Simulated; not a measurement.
# I(V) of Ru(0001) / 4.0 Å vacuum / Rh(111), part 2 of 2

Wanted: I(V), the biased transmission and the potential profile of Ru(0001) / 4.0 Å vacuum / Rh(111).

unnamed code; plane-wave DFT, PBE, PAW files; density and current solved under bias between two reservoirs (Landauer), atoms on ideal sites; PAW set soft_1.

So far: The structure; Under bias.

**2. Under bias (continued)**

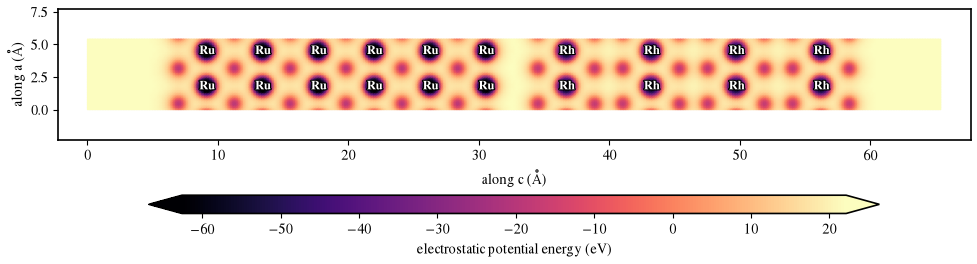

Electrostatic potential energy in the ca plane at fractional y = 0.333, with atoms of Ru and Rh within 0.2 Å of it. With pseudopotentials it is smooth inside the atoms' cores, unlike the true potential.

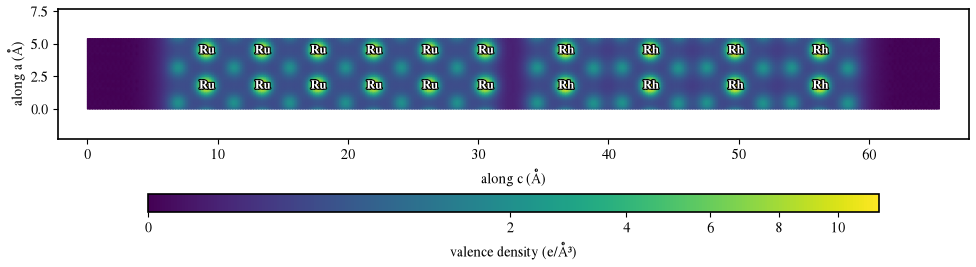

Valence density in the ca plane at fractional y = 0.333, with atoms of Ru and Rh within 0.2 Å of it. It is the smooth field of the valence electrons, not physical close to the nuclei. The colour scale is stretched toward low values.

The biased cycles converged, and the potential of a lead differs from one period to the next by at most 131 meV, more than the few hundredths of an eV wanted.

By hand: at 1.6 V the transmission averages 0.213 per spin between −V/2 and V/2, so I ≈ G0 T V = 7.748×10⁻⁵ S × 0.213 × 1.6 V = 2.6e-5 A, against 2.7e-5 A from the program's sum.

**3. Slope of the curve**

This step: plane-wave DFT, PBE, PAW files; density and current solved under bias between two reservoirs (Landauer), differences of the sweep; PAW set soft_1.

dI/dV by differences against bias:

```
bias (V)  dI/dV by differences (G0 a cell)
  -1.200                             0.258
  -0.400                             0.268
   0.400                             0.271
   1.200                             0.157
```

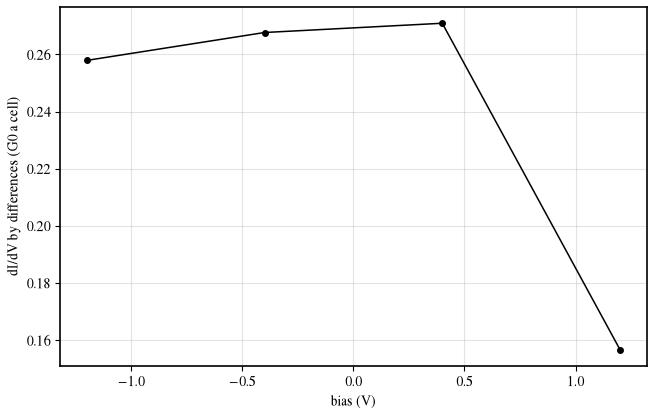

dI/dV by differences, plotted against bias.

Rectification, by row:

```
|V| (V)  I(+V) / |I(-V)|
    0.8            1.012
    1.6           0.8136
```

**4. The same junction, with changed settings**

A repeat with other settings, which the program refuses.

This step: plane-wave DFT, PBE, PAW files; density and current solved under bias between two reservoirs (Landauer), atoms on ideal sites; changed: kpoints.mp_grid.grid = [4, 4, 1], total_charge = 1.

File input.yaml:

```yaml
crystal:
  lattice:
    - [2.7058, 0.0, 0.0]
    - [-1.3529, 2.3432915376, 0.0]
    - [0.0, 0.0, 65.4078939615]
  atoms:
    - { symbol: Ru, position: [0.3333333333, 0.6666666667, 0.1070207214] }
    - { symbol: Ru, position: [0.6666666667, 0.3333333333, 0.1397530091] }
    - { symbol: Ru, position: [0.3333333333, 0.6666666667, 0.1724852968] }
    - { symbol: Ru, position: [0.6666666667, 0.3333333333, 0.2052175844] }
    - { symbol: Ru, position: [0.3333333333, 0.6666666667, 0.2379498721] }
    - { symbol: Ru, position: [0.6666666667, 0.3333333333, 0.2706821597] }
    - { symbol: Ru, position: [0.3333333333, 0.6666666667, 0.3034144474] }
    - { symbol: Ru, position: [0.6666666667, 0.3333333333, 0.336146735] }
    - { symbol: Ru, position: [0.3333333333, 0.6666666667, 0.3688790227] }
    - { symbol: Ru, position: [0.6666666667, 0.3333333333, 0.4016113103] }
    - { symbol: Ru, position: [0.3333333333, 0.6666666667, 0.434343598] }
    - { symbol: Ru, position: [0.6666666667, 0.3333333333, 0.4670758856] }
    - { symbol: Rh, position: [0.3333333333, 0.6666666667, 0.5282305836] }
    - { symbol: Rh, position: [0.6666666667, 0.3333333333, 0.5613895559] }
    - { symbol: Rh, position: [0.0, 0.0, 0.5945485281] }
    - { symbol: Rh, position: [0.3333333333, 0.6666666667, 0.6277075004] }
    - { symbol: Rh, position: [0.6666666667, 0.3333333333, 0.6608664727] }
    - { symbol: Rh, position: [0.0, 0.0, 0.6940254449] }
    - { symbol: Rh, position: [0.3333333333, 0.6666666667, 0.7271844172] }
    - { symbol: Rh, position: [0.6666666667, 0.3333333333, 0.7603433895] }
    - { symbol: Rh, position: [0.0, 0.0, 0.7935023618] }
    - { symbol: Rh, position: [0.3333333333, 0.6666666667, 0.826661334] }
    - { symbol: Rh, position: [0.6666666667, 0.3333333333, 0.8598203063] }
    - { symbol: Rh, position: [0.0, 0.0, 0.8929792786] }
kpoints:
  mp_grid: { grid: [4, 4, 1] }
hamiltonian:
  xc: pbe
  pseudopotentials: { kind: paw, paw: { folder: soft_1 } }
scf:
  occupations: { method: fermi_dirac, width: 0.1 }
  max_iter: 80
output:
  current_voltage:
    leads: [[5, 7], [17, 18]]
    bias: [0.8, -0.8, 1.6, -1.6]
    kmesh: [18, 18]
    de: 0.036
    electrode_ends: [11, 12]
  write_potential: true
  write_density: true
  volumetric_format: npy
total_charge: 1
```

Launch:

```
$ dft run input.yaml --threads 4 --pin off --max-ram 15360MiB --backend cpu --events-out ev --progress --plain --runs-dir out
```

Numbers of over 12 decimals in the logs are rounded to 6 here.

The program printed:

```text
Error: output.current_voltage with total_charge ≠ 0 — the reservoirs' mean Fermi level keeps the cell neutral, and a slab's charge has no counter charge in its vacuum; remove total_charge, or drop output.current_voltage
```

It took 0.03 s on 4 threads of Arm Neoverse V1, shared host; peak memory 0.032 GiB.

The program refused the input before any cycle.

The program's message: “Error: output.current_voltage with total_charge ≠ 0 — the reservoirs' mean Fermi level keeps the cell neutral, and a slab's charge has no counter charge in its vacuum; remove total_charge, or drop out …”

**5. Outcome**

```yaml
conductance_at_0_v: 3.6e14 S/m²
current_density_at_minus_1p6_v: -5.14e14 A/m²
current_density_at_minus_0p8_v: -2.62e14 A/m²
current_density_at_0p8_v: 2.65e14 A/m²
current_density_at_1p6_v: 4.18e14 A/m²
voltage_drop_at_1p6_v: 1.29 V
```

The junction passes 4.2e14 A/m² at 1.6 V and has a conductance of 3.6e14 S/m² at 0 V. With 0.29 G0 per surface cell the junction lies between tunnelling and contact. 80.9 % of the bias falls between the cuts in the two leads at 1.6 V, the rest at the reservoirs. From 0.8 to 1.6 V in size, I/V changes by a factor of 0.79 on the positive branch (sublinear) and 0.98 on the negative one (near linear). At ±1.6 V the current is 1.2 times larger when the upper lead has the higher Fermi level, and the half mesh gives the same sense (1.4). The leads' potential fails to repeat by up to 131 meV, more than the few hundredths of an eV wanted. On every other k-point the current differs by up to 11 % (at 1.6 V), so the mesh isn't converged. Rh(111) is stretched by 0.62 % in plane to fit Ru(0001), at its own atomic volume.

[Logs are printed without paths, hosts, clocks, repeated set-up lines and the standing remarks that a program may print on its own settings, such as how far it seeks lower states.]

[Hosts, paths, dates, database ids (printed as entryN), source tags and the programs' standing remarks are cut or masked in the printed files.]
